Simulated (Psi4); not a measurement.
# Be2H2F2 ((HBe-mu-F)2) at MP2/cc-pVTZ (density fitting with def2-universal-jkfit, density fitting for correlation, sweep point 3)

Aim: the vertical singlet–triplet gap of Be2H2F2 ((HBe-mu-F)2) at MP2/cc-pVTZ (density fitting with def2-universal-jkfit, density fitting for correlation, sweep point 3), from 2 runs. 

The calculation is run with Psi4 1.11.

4 further runs of the same task are left out: 2 that didn't finish, 2 set aside as unsound or not needed.

## (1) The system as given

Be2H2F2: 6 atoms, total charge 0, spin state singlet. Geometry: a GFN2-xTB relaxation, a rough one for these elements and not checked as a minimum.

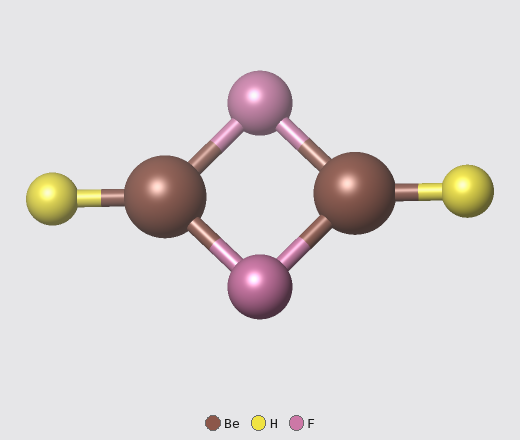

Viewed from a chosen angle; beryllium brown, hydrogen yellow, fluorine pink.

## (2) The energy at MP2/cc-pVTZ (density fitting with def2-universal-jkfit, density fitting for correlation, sweep point 3)

File be2f2h2.in:

```
memory 1600 mb

molecule m {
  Be     0.765320     0.271580    -0.708070
  H      1.671180     0.592080    -1.547800
  F     -0.490990    -0.628020    -0.771430
  Be    -0.764440    -0.272490     0.708840
  H     -1.671850    -0.593170     1.546870
  F      0.490770     0.630020     0.771600
  symmetry c1
}

set {
  puream true
  scf_type df
  num_frozen_docc 2
  df_basis_scf def2-universal-jkfit
}

energy("mp2/cc-pVTZ")
print_variables()
```

Launch:

```
psi4 be2f2h2.in be2f2h2.out -n 1
```

be2f2h2.out:

```text
[...]
  Running in c1 symmetry.
[...]
  Nuclear repulsion =   84.484928936008231
[...]
  Multiplicity = 1
[...]
  Nalpha       = 14
  Nbeta        = 14
[...]
    Number of basis functions: 148
[...]
   @DF-RHF iter   1:  -229.53419569361418   -1.30421e+00   2.96740e-03 DIIS/ADIIS
[...]
   @DF-RHF iter  10:  -229.59266619752796   -2.07478e-12   1.13280e-09 DIIS
[...]
    Orbital Energies [Eh]
    ---------------------
    Doubly Occupied:
       1A    -26.337668     2A    -26.337575     3A     -4.700652
       4A     -4.700252     5A     -1.655152     6A     -1.618906
       7A     -0.806795     8A     -0.761349     9A     -0.749240
      10A     -0.730298    11A     -0.689087    12A     -0.682429
      13A     -0.472906    14A     -0.460947
[...]
  @DF-RHF Final Energy:  -229.59266619752796
   => Energetics <=
    Nuclear Repulsion Energy =             84.4849289360082309
    One-Electron Energy =                -486.7486792609383883
    Two-Electron Energy =                 172.6710841274021675
    Total Energy =                       -229.5926661975279615
[...]
 Multipole Moments:
 ------------------------------------------------------------------------------------
     Multipole            Electronic (a.u.)      Nuclear  (a.u.)        Total (a.u.)
 ------------------------------------------------------------------------------------
 L = 1.  Multiply by 2.5417464519 to convert [e a0] to [Debye]
 Dipole X            :          0.0026312           -0.0011602            0.0014710
 Dipole Y            :         -0.0013468           -0.0010866           -0.0024334
 Dipole Z            :          0.0030669           -0.0014625            0.0016044
 Magnitude           :                                                    0.0032649
[...]
```

It took 2.2 s on 1 thread of Intel Xeon 6975P-C (Granite Rapids), shared host; peak memory 0.33 GiB.

## (3) The triplet, same level

File job.inp:

```
memory 1600 mb

molecule molecule1 {
  0 3
  Be     0.765320     0.271580    -0.708070
  H      1.671180     0.592080    -1.547800
  F     -0.490990    -0.628020    -0.771430
  Be    -0.764440    -0.272490     0.708840
  H     -1.671850    -0.593170     1.546870
  F      0.490770     0.630020     0.771600
  symmetry c1
}

set {
  basis cc-pVTZ
  reference uhf
  puream true
  scf_type df
  num_frozen_docc 2
  df_basis_scf def2-universal-jkfit
  maxiter 150
}

E, wfn = energy('mp2', return_wfn=True)
```

Launch:

```
psi4 job.inp job.out -n 1
```

job.out:

```text
[...]
  Running in c1 symmetry.
[...]
  Nuclear repulsion =   84.484928936008231
[...]
  Multiplicity = 3
[...]
  Nalpha       = 15
  Nbeta        = 13
[...]
    Number of basis functions: 148
[...]
   @DF-UHF iter   1:  -229.18518511762451   -9.55200e-01   3.24329e-03 ADIIS/DIIS
[...]
   @DF-UHF iter  24:  -229.27220737018359    2.19131e-11   6.53259e-09 DIIS
[...]
   @S^2 Observed:                2.032779424E+00
[...]
    Orbital Energies [Eh]
    ---------------------
    Alpha Occupied:
       1A    -26.330960     2A    -26.330831     3A     -4.747090
       4A     -4.746622     5A     -1.653677     6A     -1.618137
       7A     -0.801959     8A     -0.764542     9A     -0.748175
      10A     -0.741557    11A     -0.704066    12A     -0.676300
      13A     -0.637485    14A     -0.622402    15A     -0.122299
    Alpha Virtual:
      16A      0.048878    17A      0.050187    18A      0.090605
      19A      0.101076    20A      0.123615    21A      0.124913
      22A      0.172527    23A      0.218754    24A      0.249680
      25A      0.286065    26A      0.333348    27A      0.348473
[...]
  @DF-UHF Final Energy:  -229.27220737018359
   => Energetics <=
    Nuclear Repulsion Energy =             84.4849289360082309
    One-Electron Energy =                -486.2003652360496062
    Two-Electron Energy =                 172.4432289298577530
    Total Energy =                       -229.2722073701835939
  UHF NO Occupations:
  HONO-2 :   13  A 1.9841425
  HONO-1 :   14  A 1.0000000
[...]
 Multipole Moments:
 ------------------------------------------------------------------------------------
     Multipole            Electronic (a.u.)      Nuclear  (a.u.)        Total (a.u.)
 ------------------------------------------------------------------------------------
 L = 1.  Multiply by 2.5417464519 to convert [e a0] to [Debye]
 Dipole X            :         -0.2244844           -0.0011602           -0.2256446
 Dipole Y            :          0.3285004           -0.0010866            0.3274137
 Dipole Z            :         -0.1228140           -0.0014625           -0.1242765
 Magnitude           :                                                    0.4166051
[...]
```

It took 2.8 s on 1 thread of Intel Xeon 6975P-C (Granite Rapids), shared host; peak memory 0.34 GiB.

## (4) Outcome

Level: MP2/cc-pVTZ (density fitting with def2-universal-jkfit, density fitting for correlation, sweep point 3), 2 core orbitals frozen.

```
                                                           quantity          value
                                              singlet: total energy  -230.23976 Eh
                       singlet: HOMO energy (Hartree–Fock orbitals)      -12.54 eV
                       singlet: LUMO energy (Hartree–Fock orbitals)        2.00 eV
                     singlet: HOMO–LUMO gap (Hartree–Fock orbitals)       14.54 eV
               singlet: correlation energy (2 core orbitals frozen)     -647.1 mEh
                                              triplet: total energy  -229.94387 Eh
triplet: HOMO energy (Hartree–Fock orbitals) (highest over α and β)       -3.33 eV
               triplet: correlation energy (2 core orbitals frozen)     -671.7 mEh
                         triplet: ⟨S²⟩ of the reference determinant          2.033
                   vertical energy of the triplet above the singlet       8.052 eV
```

In words: At this shape the triplet lies 8.05 eV (186 kcal/mol) above the singlet.
